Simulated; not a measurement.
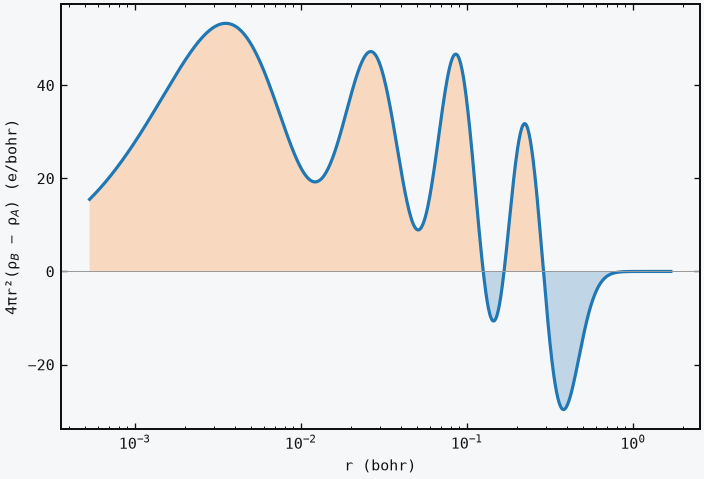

Two nuclei with the same 53 electrons, [Kr] 4d10 4f7 (4f5/2: 6, 4f7/2: 1), were computed: Pu⁴¹⁺; Sg⁵³⁺. All numbers are computed, not measured: Dirac Kohn-Sham, PBE, spin-unpolarised, spherical densities, point nucleus (the in-house radial solver).

The plot shows the radial density of run B less that of run A; on the logarithmic r axis, areas aren't charges.

### Which run is A and which is B? Where does the charge move?

A is Pu⁴¹⁺; B is Sg⁵³⁺. B holds 6.0 electrons more than A where the difference is positive (most at r = 0.0035 bohr) and 6.0 electrons fewer where it is negative (most at r = 0.38 bohr), with no net change. The larger nuclear charge draws every shell in.

Two timed runs behind this needed 0.14 s of wall time each, on one thread of Arm Neoverse V2. The hosts were shared, so the times are rough.
